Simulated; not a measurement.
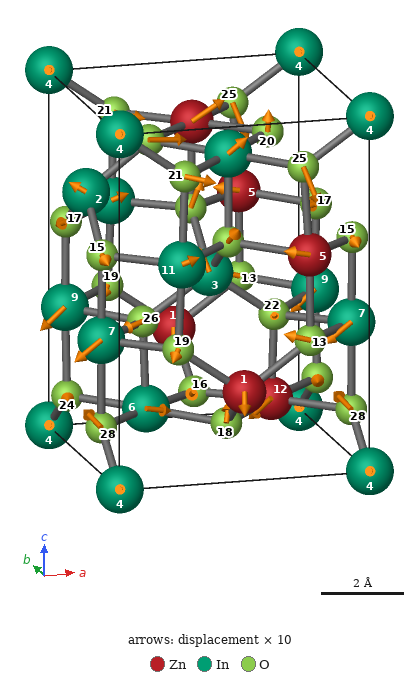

This is a relaxation of crystalline ZnIn$_{2}$O$_{4}$ (a generated structure, set up in P1) (coarse preliminary run). The starting structure is drawn; orange arrows show the displacements (the part carried along by the change of the cell is left out), 10 times their true length.

A ball-and-stick model of the cell of the calculation, seen slightly off an axis.

Case: In and Zn exchanged on 3 pairs of sites drawn at random in a supercell of the crystal.

Level of theory: DFT PBE, scalar-relativistic, plane waves, PAW.

Input file:
```yaml
crystal:
  lattice:
    - [4.5223098186, 4.5223098186, 0.0]
    - [-4.5223098186, 4.5223098186, 0.0]
    - [0.0, 0.0, 9.0446196372]
  atoms:
    - { symbol: Zn, position: [0.5008353664, 0.0013242967, 0.2506342993] }
    - { symbol: In, position: [0.0070653653, 0.4935951207, 0.750135988] }
    - { symbol: In, position: [0.5012485216, 0.4989843353, 0.4984885124] }
    - { symbol: In, position: [0.0016534958, 0.9986276392, 0.0022739714] }
    - { symbol: Zn, position: [0.7590629595, 0.9939627426, 0.6253494653] }
    - { symbol: In, position: [0.2490048922, 0.5027505013, 0.1264597428] }
    - { symbol: In, position: [0.9977886274, 0.2465980971, 0.3781221287] }
    - { symbol: Zn, position: [0.5033592432, 0.7523195757, 0.8761687204] }
    - { symbol: In, position: [0.9960329345, 0.7536909671, 0.3796685064] }
    - { symbol: In, position: [0.5060222221, 0.2490315974, 0.8765544614] }
    - { symbol: In, position: [0.2495236936, 0.9948669707, 0.6234035444] }
    - { symbol: Zn, position: [0.7491337395, 0.5007435981, 0.1302429747] }
    - { symbol: O, position: [0.763758206, 0.998785425, 0.3833932517] }
    - { symbol: O, position: [0.2582134908, 0.4956822424, 0.8831577905] }
    - { symbol: O, position: [0.9982075707, 0.2353503541, 0.6188097399] }
    - { symbol: O, position: [0.5057624275, 0.7321070618, 0.1201015043] }
    - { symbol: O, position: [0.0011396083, 0.7589447621, 0.6187269593] }
    - { symbol: O, position: [0.501577861, 0.2603110656, 0.1166954021] }
    - { symbol: O, position: [0.2365129169, 0.0026058255, 0.3834874213] }
    - { symbol: O, position: [0.7363275597, 0.5035177066, 0.8813091916] }
    - { symbol: O, position: [0.2628254985, 0.0024230055, 0.8691701374] }
    - { symbol: O, position: [0.7600642893, 0.4980110412, 0.3665509605] }
    - { symbol: O, position: [0.5039300526, 0.2403503971, 0.630594191] }
    - { symbol: O, position: [0.0009103882, 0.7411625609, 0.1323548893] }
    - { symbol: O, position: [0.7357911462, 0.0006006101, 0.8727169278] }
    - { symbol: O, position: [0.2359408587, 0.5041155522, 0.372080691] }
    - { symbol: O, position: [0.5031908572, 0.7676853398, 0.631378952] }
    - { symbol: O, position: [0.0014766564, 0.261310639, 0.1292321031] }
  symmetry: { detect: false }
basis:
  ecutwfc: 420
kpoints:
  mp_grid: { grid: [2, 2, 2], shift: [0.5, 0.5, 0.5] }
hamiltonian:
  xc: pbe
scf:
  occupations: { method: gaussian, width: 0.1 }
  lower_state_search: "off"
output:
  forces: true
  stress: true
  eigenvalues: true
relax:
  adjacent_minimum: "off"
  f_tol: 0.04
  max_steps: 50
  cell: { stress_tol: 0.3 }
```

Launched with:
```bash
dft run input.yaml --threads 4 --pin off --max-ram 9216MiB --backend cpu --events-out ev --progress --plain --runs-dir out
```

**Describe the change and its energy.**

The energy falls by 0.793 eV per cell of the calculation in 3 accepted moves (4 points after the start). Largest force component: 1.2 eV/Å at the start, 0.034 eV/Å at the end. Pressure: 0.25 GPa at the start and −0.03 GPa at the end. The SCF was repeated once at an unchanged geometry on a basis and grid sized afresh for the cell, which shifted the energy by 9.7 meV per cell of the calculation at most. O14 moves most relative to the cell: 0.11 Å roughly along [3 1 0]. By element the largest moves are O 0.11 Å, Zn 0.10 Å, In 0.09 Å. Cell: a 6.396 → 6.359 Å (−0.6 %), b 6.396 → 6.406 Å (+0.2 %), c 9.045 → 9.037 Å (−0.1 %), α 90.0° → 89.6°. Volume −0.5 %. Some distances before and after: Zn12–O20 2.253 → 2.129 Å, Zn5–O25 2.243 → 2.127 Å, Zn5–O23 2.269 → 2.174 Å, In2–O14 2.007 → 2.095 Å. Among the angles between lasting bonds that change: In4–O25–In10 123.7° → 117.8°, O24–In6–O28 88.1° → 82.5°, Zn1–O18–Zn12 122.0° → 127.6°. The space group stays P1 (No. 1). The run took 25 s on 4 threads of Intel(R) Xeon(R) 6975P-C (Granite Rapids), on a shared host, peak memory 1.4 GiB.
